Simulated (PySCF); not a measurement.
Run report: C6H12FNSi, NMR shielding calculation

The run: NMR shielding calculation of C6H12FNSi, SMILES C=CCN([SiH3])[C@@H]1C[C@@H]1F. Method and program: GIAO PBE0/6-31G* NMR shielding, non-relativistic, gas phase (PySCF 2.14.0).

Some settings of this run were made unusual or wrong on purpose. The geometry comes from this level: GFN2-xTB. Figures and captions count atoms from 1; the log counts them from 0 in places.

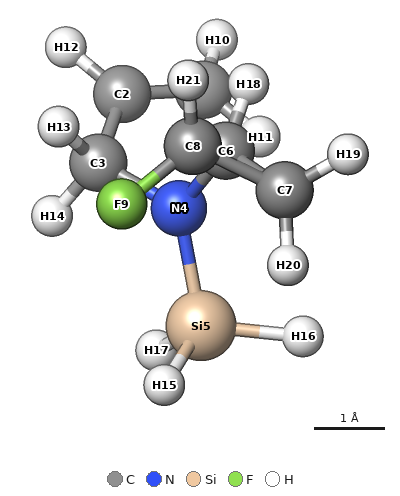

Fig. 1: The input geometry (ball-and-stick view, seen at an oblique angle; atoms are numbered from 1 in the order of the input). Bond lengths as drawn: C–C 1.32 to 1.51 Å, C–F 1.37 Å, C–H 1.08 to 1.10 Å, C–N 1.42 to 1.45 Å, H–Si 1.46 to 1.47 Å and N–Si 1.72 Å.

Input
```
{"job": {"xc": "PBE0", "basis": "6-31G*", "grid": 0, "kind": "nmr", "pop": false}, "charge": 0, "multiplicity": 1}
C      2.686782    -0.525234     0.190200
C      2.252583     0.392320    -0.651902
C      0.835085     0.507492    -1.141182
N     -0.117162    -0.240813    -0.349403
Si    -0.950084    -1.617475    -0.957295
C     -0.462780     0.427744     0.851736
C     -1.762953     0.181428     1.558605
C     -1.543471     1.482633     0.855686
F     -2.238030     1.691677    -0.301501
H      3.716234    -0.572963     0.501382
H      2.021709    -1.268647     0.597428
H      2.928316     1.129206    -1.066650
H      0.547533     1.567754    -1.163851
H      0.798665     0.146409    -2.172717
H     -2.268148    -1.319362    -1.537512
H     -1.107652    -2.550418     0.162768
H     -0.070613    -2.165819    -1.987355
H      0.397316     0.656862     1.479987
H     -1.775111     0.173962     2.637449
H     -2.464154    -0.495001     1.098330
H     -1.432983     2.415188     1.395326
```

The first line tells a small driver script what to run in PySCF; the rest is the geometry in Å.

Run as:
```bash
OMP_NUM_THREADS=1 python <driver script> task.json out
```

What the program printed
```
final grid: 17728 points
cycle   1  E = -679.2772964271  dE =  1.222e+00  |g| = 5.776e-01  |ddm| = 4.177e+00
cycle   2  E = -679.2495225506  dE =  2.777e-02  |g| = 7.209e-01  |ddm| = 1.165e+00
cycle   3  E = -679.3477721581  dE = -9.825e-02  |g| = 8.488e-02  |ddm| = 6.815e-01
cycle   4  E = -679.3491163510  dE = -1.344e-03  |g| = 3.110e-02  |ddm| = 9.744e-02
cycle   5  E = -679.3493444471  dE = -2.281e-04  |g| = 6.382e-03  |ddm| = 3.372e-02
cycle   6  E = -679.3493515081  dE = -7.061e-06  |g| = 2.990e-03  |ddm| = 7.777e-03
cycle   7  E = -679.3493534789  dE = -1.971e-06  |g| = 4.173e-04  |ddm| = 2.953e-03
cycle   8  E = -679.3493535178  dE = -3.886e-08  |g| = 1.778e-04  |ddm| = 5.827e-04
cycle   9  E = -679.3493535252  dE = -7.463e-09  |g| = 4.004e-05  |ddm| = 1.933e-04
cycle  10  E = -679.3493535256  dE = -3.229e-10  |g| = 1.800e-05  |ddm| = 5.307e-05
converged SCF energy = -679.3493535256

GIAO shielding tensors (ppm)
atom      isotropic    diamagn.    paramagn.     s11        s22        s33       span
  0 C       87.512     258.504    -170.992    -16.445     92.641    186.340    202.784
  1 C       67.625     252.458    -184.833    -38.543     77.382    164.035    202.578
  2 C      142.664     245.641    -102.977    124.134    132.214    171.644     47.510
  3 N      262.660     320.209     -57.549    215.368    264.583    308.031     92.663
  4 Si     435.754     884.599    -448.845    397.128    410.948    499.185    102.057
  5 C      160.919     245.629     -84.710    124.516    150.101    208.140     83.624
  6 C      183.355     258.857     -75.503    160.635    176.530    212.899     52.264
  7 C      128.971     248.568    -119.598     76.942    103.603    206.368    129.426
  8 F      434.807     472.048     -37.241    397.013    425.258    482.150     85.137
  9 H       27.001      28.511      -1.511     24.617     26.270     30.114      5.497
 10 H       26.661      34.428      -7.767     23.648     25.091     31.244      7.596
 11 H       26.482      28.709      -2.227     24.675     26.743     28.028      3.352
 12 H       28.844      31.335      -2.491     23.020     29.398     34.115     11.094
 13 H       28.709      31.453      -2.744     23.706     28.020     34.401     10.696
 14 H       27.397      31.112      -3.716     22.979     25.728     33.484     10.505
 15 H       27.178      31.777      -4.599     23.885     24.855     32.792      8.906
 16 H       27.570      31.532      -3.962     23.715     26.153     32.842      9.127
 17 H       29.797      32.402      -2.605     22.445     30.413     36.532     14.087
 18 H       31.488      30.855       0.633     26.255     26.890     41.318     15.064
 19 H       31.386      32.548      -1.162     26.466     30.556     37.135     10.669
 20 H       28.011      29.979      -1.968     23.009     27.014     34.011     11.002
```

Outcome

```csv
quantity,value
outcome,converged
total energy,−679.349354 hartree
HOMO,−6.07 eV
LUMO,0.77 eV
dipole moment,1.39 D
"isotropic shielding, C",67.6 to 183.4 ppm
"isotropic shielding, N",262.7 ppm
"isotropic shielding, Si",435.8 ppm
"isotropic shielding, F",434.8 ppm
"isotropic shielding, H",26.5 to 31.5 ppm
hardware,"1 CPU thread, shared host"
wall time,9.4 s
peak memory,0.78 GiB
```

Diagnosis

Some settings of this run were drawn to be unusual or wrong; see grid = 0. It converged; results that depend on the unusual settings are not reference values.

Hardware used: one thread of Arm Neoverse V2. The machine was shared with other jobs.
